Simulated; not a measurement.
**Run report: HfNH5BrO2F, molecular dynamics (part 1 of 4)**

- system: HfNH5BrO2F
- method: RKS PBE/def2-SVP

It belongs to a series of runs on one base structure; here: dynamics from the highest image of the converged band.

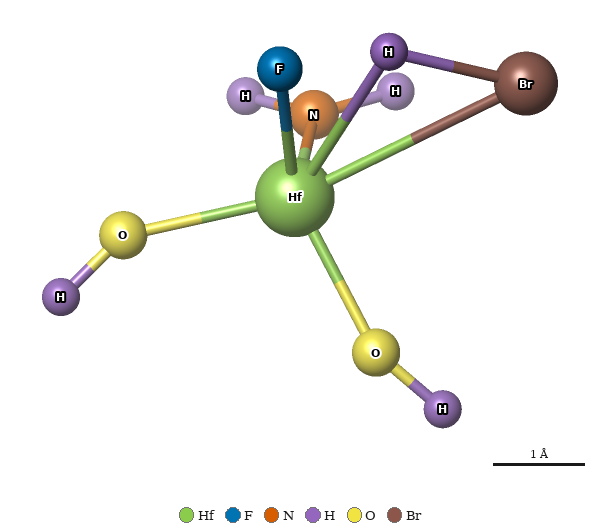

**Figure 1.** The input geometry (ball-and-stick view, seen at a tilt). Sticks mark near contacts.

### Key numbers

```tsv
quantity	value
outcome	finished
mean temperature over the second half	156 K
trajectory	200 steps, 100 fs
ensemble	nve
temperature in the input	300.0 K
time step	0.5 fs
potential energy (last step)	−79708.8381 eV
mean-field energy (last step)	−79708.8381 eV
largest force (length of the vector) (last step)	2.342 eV/Å
hardware	4 threads of Arm Neoverse V1, 24 GiB of memory available, shared host
wall time	7.9 min (CPU time 30 min)
peak memory	0.23 GiB
```

So short a trajectory is not equilibrated.

### Input
```yaml
crystal:
  periodic: [false, false, false]
  atoms:
    - { symbol: Hf, position_ang: [0.072835, -0.255851, 0.122785] }
    - { symbol: F, position_ang: [0.244914, 0.159798, 2.205072] }
    - { symbol: "N", position_ang: [1.834064, 0.009721, -0.850293] }
    - { symbol: H, position_ang: [2.544577, -0.71905, -0.983076] }
    - { symbol: H, position_ang: [2.124811, 0.854891, -1.353385] }
    - { symbol: O, position_ang: [-0.824996, 1.407386, -0.286729] }
    - { symbol: H, position_ang: [-1.602985, 1.84324, -0.664365] }
    - { symbol: O, position_ang: [-1.035816, -1.634448, -0.659465] }
    - { symbol: H, position_ang: [-1.249567, -2.510343, -1.006684] }
    - { symbol: Br, position_ang: [1.31633, -2.387323, 1.809981] }
    - { symbol: H, position_ang: [0.788936, -0.91742, 2.377258] }
basis:
  gaussian: { orbitals: def2-SVP }
hamiltonian:
  xc: pbe
md:
  timestep: 0.5
  n_steps: 200
  ensemble: nve
  temperature: 300.0
  initial_velocities: maxwell_boltzmann
  seed: 2594
```

Run as:
```bash
dft run input.yaml --threads 4 --pin off --max-ram 5120MiB --backend cpu --events-out ev --progress --plain --runs-dir out
```

### The program's output
```
Engine: dft, aarch64-unknown-linux-gnu
Functional definition: PBE
  parameter kappa = 0.804
  parameter beta = 0.06672455060314922
  exchange = pbe_x(kappa = kappa, mu = beta*pi^2/3)
  correlation = pbe_c(beta = beta)
1555 factors; their error is unknown
mean field evaluation 1: about -79687.7306 eV, gradient 1.1e2 eV
mean field evaluation 2: about -79496.7806 eV, gradient 3.0e2 eV
mean field evaluation 4: about -79707.2519 eV, gradient 3.0e1 eV
mean field evaluation 8: about -79709.1060 eV, gradient 5.2e-1 eV
mean field evaluation 16: about -79708.9741 eV, gradient 3.3e-3 eV
mean field -79708.97410140 eV, -2929.2507695434 hartree, gradient 1.1e-5 eV, S^2 0.000000; 0 other end points of the search recorded, 0 dependent functions left out
the calculation of the forces begins
reference -79708.97418246 eV, -2929.2507725221 hartree; 42, 42 occupied and 103, 103 virtual orbitals, 1555 factors
md step     0: t =     0.00 fs  T =   300.0 K  F+E_penalty+E_count = -79708.97410140 eV  E_kin = 0.349002 eV  conserved = -79708.62509941 eV  (33 SCF iters)
these checks for a lower state are left out or cut short: starts, cluster_reference, orbital_swaps, neighbouring_geometries, increment
1555 factors; their error is unknown
mean field -79708.96500173 eV, -2929.2504351367 hartree, gradient 1.5e-5 eV, S^2 0.000000; 0 other end points of the search recorded, 0 dependent functions left out
the calculation of the forces begins
reference -79708.96508278 eV, -2929.2504381151 hartree; 42, 42 occupied and 103, 103 virtual orbitals, 1555 factors
md step     1: t =     0.50 fs  T =   292.4 K  F+E_penalty+E_count = -79708.96500173 eV  E_kin = 0.340200 eV  conserved = -79708.62480159 eV  (32 SCF iters)
[... from here on the SCF iterations and repeated set-up lines of each step are left out, up to the last step ...]
md step     2: t =     1.00 fs  T =   273.3 K  F+E_penalty+E_count = -79708.94212213 eV  E_kin = 0.317923 eV  conserved = -79708.62419893 eV  (32 SCF iters)
md step     3: t =     1.50 fs  T =   250.2 K  F+E_penalty+E_count = -79708.91458305 eV  E_kin = 0.291027 eV  conserved = -79708.62355574 eV  (32 SCF iters)
md step     4: t =     2.00 fs  T =   231.3 K  F+E_penalty+E_count = -79708.89223645 eV  E_kin = 0.269095 eV  conserved = -79708.62314175 eV  (32 SCF iters)
md step     5: t =     2.50 fs  T =   222.1 K  F+E_penalty+E_count = -79708.88150354 eV  E_kin = 0.258397 eV  conserved = -79708.62310697 eV  (32 SCF iters)
md step     6: t =     3.00 fs  T =   223.2 K  F+E_penalty+E_count = -79708.88303156 eV  E_kin = 0.259618 eV  conserved = -79708.62341313 eV  (32 SCF iters)
md step     7: t =     3.50 fs  T =   230.6 K  F+E_penalty+E_count = -79708.89219246 eV  E_kin = 0.268310 eV  conserved = -79708.62388232 eV  (33 SCF iters)
md step     8: t =     4.00 fs  T =   238.5 K  F+E_penalty+E_count = -79708.90173910 eV  E_kin = 0.277423 eV  conserved = -79708.62431599 eV  (32 SCF iters)
md step     9: t =     4.50 fs  T =   241.0 K  F+E_penalty+E_count = -79708.90489387 eV  E_kin = 0.280317 eV  conserved = -79708.62457670 eV  (32 SCF iters)
md step    10: t =     5.00 fs  T =   234.7 K  F+E_penalty+E_count = -79708.89760569 eV  E_kin = 0.273013 eV  conserved = -79708.62459269 eV  (32 SCF iters)
md step    11: t =     5.50 fs  T =   219.6 K  F+E_penalty+E_count = -79708.87977313 eV  E_kin = 0.255434 eV  conserved = -79708.62433875 eV  (32 SCF iters)
md step    12: t =     6.00 fs  T =   199.2 K  F+E_penalty+E_count = -79708.85560351 eV  E_kin = 0.231747 eV  conserved = -79708.62385621 eV  (32 SCF iters)
md step    13: t =     6.50 fs  T =   180.1 K  F+E_penalty+E_count = -79708.83280086 eV  E_kin = 0.209497 eV  conserved = -79708.62330344 eV  (32 SCF iters)
md step    14: t =     7.00 fs  T =   169.4 K  F+E_penalty+E_count = -79708.81996378 eV  E_kin = 0.197019 eV  conserved = -79708.62294501 eV  (32 SCF iters)
md step    15: t =     7.50 fs  T =   171.5 K  F+E_penalty+E_count = -79708.82252428 eV  E_kin = 0.199513 eV  conserved = -79708.62301098 eV  (32 SCF iters)
md step    16: t =     8.00 fs  T =   185.5 K  F+E_penalty+E_count = -79708.83935774 eV  E_kin = 0.215843 eV  conserved = -79708.62351437 eV  (32 SCF iters)
md step    17: t =     8.50 fs  T =   205.0 K  F+E_penalty+E_count = -79708.86266912 eV  E_kin = 0.238455 eV  conserved = -79708.62421436 eV  (32 SCF iters)
md step    18: t =     9.00 fs  T =   220.8 K  F+E_penalty+E_count = -79708.88163972 eV  E_kin = 0.256865 eV  conserved = -79708.62477424 eV  (32 SCF iters)
md step    19: t =     9.50 fs  T =   225.7 K  F+E_penalty+E_count = -79708.88756503 eV  E_kin = 0.262612 eV  conserved = -79708.62495316 eV  (32 SCF iters)
md step    20: t =    10.00 fs  T =   217.4 K  F+E_penalty+E_count = -79708.87761318 eV  E_kin = 0.252916 eV  conserved = -79708.62469763 eV  (32 SCF iters)
md step    21: t =    10.50 fs  T =   199.1 K  F+E_penalty+E_count = -79708.85572250 eV  E_kin = 0.231589 eV  conserved = -79708.62413342 eV  (32 SCF iters)
md step    22: t =    11.00 fs  T =   178.0 K  F+E_penalty+E_count = -79708.83064564 eV  E_kin = 0.207131 eV  conserved = -79708.62351417 eV  (32 SCF iters)
md step    23: t =    11.50 fs  T =   162.4 K  F+E_penalty+E_count = -79708.81199658 eV  E_kin = 0.188877 eV  conserved = -79708.62311908 eV  (32 SCF iters)
md step    24: t =    12.00 fs  T =   157.2 K  F+E_penalty+E_count = -79708.80594566 eV  E_kin = 0.182833 eV  conserved = -79708.62311288 eV  (32 SCF iters)
md step    25: t =    12.50 fs  T =   162.7 K  F+E_penalty+E_count = -79708.81267810 eV  E_kin = 0.189219 eV  conserved = -79708.62345949 eV  (32 SCF iters)
md step    26: t =    13.00 fs  T =   174.4 K  F+E_penalty+E_count = -79708.82688058 eV  E_kin = 0.202910 eV  conserved = -79708.62397064 eV  (32 SCF iters)
md step    27: t =    13.50 fs  T =   185.8 K  F+E_penalty+E_count = -79708.84057606 eV  E_kin = 0.216140 eV  conserved = -79708.62443590 eV  (32 SCF iters)
md step    28: t =    14.00 fs  T =   190.6 K  F+E_penalty+E_count = -79708.84642218 eV  E_kin = 0.221712 eV  conserved = -79708.62471044 eV  (32 SCF iters)
md step    29: t =    14.50 fs  T =   185.2 K  F+E_penalty+E_count = -79708.84011431 eV  E_kin = 0.215398 eV  conserved = -79708.62471616 eV  (32 SCF iters)
md step    30: t =    15.00 fs  T =   169.6 K  F+E_penalty+E_count = -79708.82171878 eV  E_kin = 0.197296 eV  conserved = -79708.62442258 eV  (31 SCF iters)
md step    31: t =    15.50 fs  T =   148.0 K  F+E_penalty+E_count = -79708.79609354 eV  E_kin = 0.172216 eV  conserved = -79708.62387763 eV  (32 SCF iters)
md step    32: t =    16.00 fs  T =   127.8 K  F+E_penalty+E_count = -79708.77193648 eV  E_kin = 0.148666 eV  conserved = -79708.62327015 eV  (31 SCF iters)
md step    33: t =    16.50 fs  T =   116.7 K  F+E_penalty+E_count = -79708.75870222 eV  E_kin = 0.135796 eV  conserved = -79708.62290607 eV  (32 SCF iters)
md step    34: t =    17.00 fs  T =   119.4 K  F+E_penalty+E_count = -79708.76192057 eV  E_kin = 0.138890 eV  conserved = -79708.62303044 eV  (32 SCF iters)
md step    35: t =    17.50 fs  T =   134.1 K  F+E_penalty+E_count = -79708.77959730 eV  E_kin = 0.155979 eV  conserved = -79708.62361798 eV  (32 SCF iters)
md step    36: t =    18.00 fs  T =   153.3 K  F+E_penalty+E_count = -79708.80266772 eV  E_kin = 0.178307 eV  conserved = -79708.62436032 eV  (32 SCF iters)
md step    37: t =    18.50 fs  T =   167.4 K  F+E_penalty+E_count = -79708.81965489 eV  E_kin = 0.194782 eV  conserved = -79708.62487277 eV  (32 SCF iters)
md step    38: t =    19.00 fs  T =   169.9 K  F+E_penalty+E_count = -79708.82254142 eV  E_kin = 0.197623 eV  conserved = -79708.62491812 eV  (32 SCF iters)
md step    39: t =    19.50 fs  T =   159.9 K  F+E_penalty+E_count = -79708.81048385 eV  E_kin = 0.185984 eV  conserved = -79708.62449978 eV  (32 SCF iters)
md step    40: t =    20.00 fs  T =   142.7 K  F+E_penalty+E_count = -79708.78981529 eV  E_kin = 0.165976 eV  conserved = -79708.62383888 eV  (32 SCF iters)
md step    41: t =    20.50 fs  T =   126.7 K  F+E_penalty+E_count = -79708.77064234 eV  E_kin = 0.147373 eV  conserved = -79708.62326949 eV  (33 SCF iters)
md step    42: t =    21.00 fs  T =   119.2 K  F+E_penalty+E_count = -79708.76172161 eV  E_kin = 0.138658 eV  conserved = -79708.62306378 eV  (33 SCF iters)
md step    43: t =    21.50 fs  T =   122.9 K  F+E_penalty+E_count = -79708.76628925 eV  E_kin = 0.143012 eV  conserved = -79708.62327746 eV  (33 SCF iters)
md step    44: t =    22.00 fs  T =   135.3 K  F+E_penalty+E_count = -79708.78113138 eV  E_kin = 0.157386 eV  conserved = -79708.62374522 eV  (33 SCF iters)
md step    45: t =    22.50 fs  T =   150.2 K  F+E_penalty+E_count = -79708.79898327 eV  E_kin = 0.174756 eV  conserved = -79708.62422756 eV  (33 SCF iters)
md step    46: t =    23.00 fs  T =   161.3 K  F+E_penalty+E_count = -79708.81216749 eV  E_kin = 0.187611 eV  conserved = -79708.62455669 eV  (33 SCF iters)
md step    47: t =    23.50 fs  T =   163.9 K  F+E_penalty+E_count = -79708.81531149 eV  E_kin = 0.190643 eV  conserved = -79708.62466811 eV  (33 SCF iters)
md step    48: t =    24.00 fs  T =   156.4 K  F+E_penalty+E_count = -79708.80654233 eV  E_kin = 0.181991 eV  conserved = -79708.62455176 eV  (33 SCF iters)
md step    49: t =    24.50 fs  T =   140.6 K  F+E_penalty+E_count = -79708.78773332 eV  E_kin = 0.163513 eV  conserved = -79708.62422076 eV  (33 SCF iters)
md step    50: t =    25.00 fs  T =   120.8 K  F+E_penalty+E_count = -79708.76422446 eV  E_kin = 0.140485 eV  conserved = -79708.62373925 eV  (33 SCF iters)
md step    51: t =    25.50 fs  T =   103.5 K  F+E_penalty+E_count = -79708.74364820 eV  E_kin = 0.120380 eV  conserved = -79708.62326857 eV  (33 SCF iters)
md step    52: t =    26.00 fs  T =    94.8 K  F+E_penalty+E_count = -79708.73331624 eV  E_kin = 0.110279 eV  conserved = -79708.62303752 eV  (33 SCF iters)
md step    53: t =    26.50 fs  T =    97.6 K  F+E_penalty+E_count = -79708.73673491 eV  E_kin = 0.113531 eV  conserved = -79708.62320402 eV  (33 SCF iters)
md step    54: t =    27.00 fs  T =   109.7 K  F+E_penalty+E_count = -79708.75129538 eV  E_kin = 0.127578 eV  conserved = -79708.62371710 eV  (33 SCF iters)
md step    55: t =    27.50 fs  T =   124.4 K  F+E_penalty+E_count = -79708.76910210 eV  E_kin = 0.144778 eV  conserved = -79708.62432457 eV  (33 SCF iters)
md step    56: t =    28.00 fs  T =   134.2 K  F+E_penalty+E_count = -79708.78080915 eV  E_kin = 0.156085 eV  conserved = -79708.62472431 eV  (33 SCF iters)
md step    57: t =    28.50 fs  T =   133.7 K  F+E_penalty+E_count = -79708.78025148 eV  E_kin = 0.155526 eV  conserved = -79708.62472500 eV  (33 SCF iters)
md step    58: t =    29.00 fs  T =   123.0 K  F+E_penalty+E_count = -79708.76741853 eV  E_kin = 0.143091 eV  conserved = -79708.62432709 eV  (33 SCF iters)
md step    59: t =    29.50 fs  T =   107.2 K  F+E_penalty+E_count = -79708.74844945 eV  E_kin = 0.124727 eV  conserved = -79708.62372204 eV  (33 SCF iters)
md step    60: t =    30.00 fs  T =    94.1 K  F+E_penalty+E_count = -79708.73265843 eV  E_kin = 0.109448 eV  conserved = -79708.62321030 eV  (33 SCF iters)
md step    61: t =    30.50 fs  T =    90.2 K  F+E_penalty+E_count = -79708.72792969 eV  E_kin = 0.104890 eV  conserved = -79708.62304017 eV  (35 SCF iters)
md step    62: t =    31.00 fs  T =    97.7 K  F+E_penalty+E_count = -79708.73693532 eV  E_kin = 0.113675 eV  conserved = -79708.62326031 eV  (33 SCF iters)
md step    63: t =    31.50 fs  T =   114.0 K  F+E_penalty+E_count = -79708.75633421 eV  E_kin = 0.132617 eV  conserved = -79708.62371673 eV  (33 SCF iters)
md step    64: t =    32.00 fs  T =   133.1 K  F+E_penalty+E_count = -79708.77902124 eV  E_kin = 0.154831 eV  conserved = -79708.62418989 eV  (33 SCF iters)
md step    65: t =    32.50 fs  T =   148.7 K  F+E_penalty+E_count = -79708.79748245 eV  E_kin = 0.172957 eV  conserved = -79708.62452526 eV  (33 SCF iters)
md step    66: t =    33.00 fs  T =   156.1 K  F+E_penalty+E_count = -79708.80630678 eV  E_kin = 0.181648 eV  conserved = -79708.62465898 eV  (33 SCF iters)
md step    67: t =    33.50 fs  T =   153.7 K  F+E_penalty+E_count = -79708.80335819 eV  E_kin = 0.178787 eV  conserved = -79708.62457136 eV  (33 SCF iters)
md step    68: t =    34.00 fs  T =   142.6 K  F+E_penalty+E_count = -79708.79015986 eV  E_kin = 0.165899 eV  conserved = -79708.62426108 eV  (33 SCF iters)
md step    69: t =    34.50 fs  T =   127.2 K  F+E_penalty+E_count = -79708.77181617 eV  E_kin = 0.148034 eV  conserved = -79708.62378240 eV  (32 SCF iters)
md step    70: t =    35.00 fs  T =   114.0 K  F+E_penalty+E_count = -79708.75596900 eV  E_kin = 0.132668 eV  conserved = -79708.62330058 eV  (33 SCF iters)
md step    71: t =    35.50 fs  T =   109.2 K  F+E_penalty+E_count = -79708.75011043 eV  E_kin = 0.127046 eV  conserved = -79708.62306491 eV  (33 SCF iters)
md step    72: t =    36.00 fs  T =   115.6 K  F+E_penalty+E_count = -79708.75778920 eV  E_kin = 0.134530 eV  conserved = -79708.62325872 eV  (33 SCF iters)
md step    73: t =    36.50 fs  T =   130.8 K  F+E_penalty+E_count = -79708.77594665 eV  E_kin = 0.152110 eV  conserved = -79708.62383693 eV  (33 SCF iters)
md step    74: t =    37.00 fs  T =   147.1 K  F+E_penalty+E_count = -79708.79569591 eV  E_kin = 0.171177 eV  conserved = -79708.62451849 eV  (33 SCF iters)
md step    75: t =    37.50 fs  T =   156.2 K  F+E_penalty+E_count = -79708.80662221 eV  E_kin = 0.181674 eV  conserved = -79708.62494816 eV  (33 SCF iters)
md step    76: t =    38.00 fs  T =   152.4 K  F+E_penalty+E_count = -79708.80221586 eV  E_kin = 0.177325 eV  conserved = -79708.62489125 eV  (33 SCF iters)
md step    77: t =    38.50 fs  T =   136.8 K  F+E_penalty+E_count = -79708.78346880 eV  E_kin = 0.159115 eV  conserved = -79708.62435403 eV  (33 SCF iters)
md step    78: t =    39.00 fs  T =   116.2 K  F+E_penalty+E_count = -79708.75873227 eV  E_kin = 0.135133 eV  conserved = -79708.62359948 eV  (33 SCF iters)
md step    79: t =    39.50 fs  T =   100.2 K  F+E_penalty+E_count = -79708.73963896 eV  E_kin = 0.116613 eV  conserved = -79708.62302573 eV  (33 SCF iters)
md step    80: t =    40.00 fs  T =    96.4 K  F+E_penalty+E_count = -79708.73503728 eV  E_kin = 0.112112 eV  conserved = -79708.62292520 eV  (33 SCF iters)
md step    81: t =    40.50 fs  T =   106.0 K  F+E_penalty+E_count = -79708.74655714 eV  E_kin = 0.123264 eV  conserved = -79708.62329363 eV  (33 SCF iters)
md step    82: t =    41.00 fs  T =   124.4 K  F+E_penalty+E_count = -79708.76857294 eV  E_kin = 0.144697 eV  conserved = -79708.62387571 eV  (33 SCF iters)
md step    83: t =    41.50 fs  T =   144.0 K  F+E_penalty+E_count = -79708.79195819 eV  E_kin = 0.167576 eV  conserved = -79708.62438246 eV  (33 SCF iters)
md step    84: t =    42.00 fs  T =   158.1 K  F+E_penalty+E_count = -79708.80853571 eV  E_kin = 0.183885 eV  conserved = -79708.62465023 eV  (33 SCF iters)
md step    85: t =    42.50 fs  T =   162.6 K  F+E_penalty+E_count = -79708.81380523 eV  E_kin = 0.189162 eV  conserved = -79708.62464340 eV  (33 SCF iters)
md step    86: t =    43.00 fs  T =   157.6 K  F+E_penalty+E_count = -79708.80770569 eV  E_kin = 0.183317 eV  conserved = -79708.62438866 eV  (33 SCF iters)
md step    87: t =    43.50 fs  T =   146.4 K  F+E_penalty+E_count = -79708.79424330 eV  E_kin = 0.170293 eV  conserved = -79708.62395037 eV  (33 SCF iters)
md step    88: t =    44.00 fs  T =   134.9 K  F+E_penalty+E_count = -79708.78035909 eV  E_kin = 0.156900 eV  conserved = -79708.62345948 eV  (33 SCF iters)
md step    89: t =    44.50 fs  T =   129.5 K  F+E_penalty+E_count = -79708.77372758 eV  E_kin = 0.150605 eV  conserved = -79708.62312297 eV  (33 SCF iters)
md step    90: t =    45.00 fs  T =   134.4 K  F+E_penalty+E_count = -79708.77950804 eV  E_kin = 0.156369 eV  conserved = -79708.62313951 eV  (33 SCF iters)
md step    91: t =    45.50 fs  T =   149.4 K  F+E_penalty+E_count = -79708.79736390 eV  E_kin = 0.173806 eV  conserved = -79708.62355811 eV  (33 SCF iters)
md step    92: t =    46.00 fs  T =   169.0 K  F+E_penalty+E_count = -79708.82080596 eV  E_kin = 0.196596 eV  conserved = -79708.62420948 eV  (32 SCF iters)
md step    93: t =    46.50 fs  T =   184.8 K  F+E_penalty+E_count = -79708.83981527 eV  E_kin = 0.215028 eV  conserved = -79708.62478747 eV  (32 SCF iters)
md step    94: t =    47.00 fs  T =   189.6 K  F+E_penalty+E_count = -79708.84553993 eV  E_kin = 0.220530 eV  conserved = -79708.62501037 eV  (32 SCF iters)
md step    95: t =    47.50 fs  T =   180.4 K  F+E_penalty+E_count = -79708.83463557 eV  E_kin = 0.209881 eV  conserved = -79708.62475501 eV  (32 SCF iters)
md step    96: t =    48.00 fs  T =   160.8 K  F+E_penalty+E_count = -79708.81114367 eV  E_kin = 0.187021 eV  conserved = -79708.62412225 eV  (32 SCF iters)
md step    97: t =    48.50 fs  T =   138.8 K  F+E_penalty+E_count = -79708.78487672 eV  E_kin = 0.161462 eV  conserved = -79708.62341495 eV  (33 SCF iters)
md step    98: t =    49.00 fs  T =   123.6 K  F+E_penalty+E_count = -79708.76674512 eV  E_kin = 0.143755 eV  conserved = -79708.62299007 eV  (33 SCF iters)
md step    99: t =    49.50 fs  T =   120.6 K  F+E_penalty+E_count = -79708.76333423 eV  E_kin = 0.140297 eV  conserved = -79708.62303732 eV  (33 SCF iters)
md step   100: t =    50.00 fs  T =   129.4 K  F+E_penalty+E_count = -79708.77400470 eV  E_kin = 0.150540 eV  conserved = -79708.62346467 eV  (33 SCF iters)
md step   101: t =    50.50 fs  T =   144.6 K  F+E_penalty+E_count = -79708.79217373 eV  E_kin = 0.168169 eV  conserved = -79708.62400502 eV  (33 SCF iters)
md step   102: t =    51.00 fs  T =   158.9 K  F+E_penalty+E_count = -79708.80929693 eV  E_kin = 0.184879 eV  conserved = -79708.62441790 eV  (33 SCF iters)
md step   103: t =    51.50 fs  T =   166.8 K  F+E_penalty+E_count = -79708.81863875 eV  E_kin = 0.194046 eV  conserved = -79708.62459312 eV  (32 SCF iters)
```
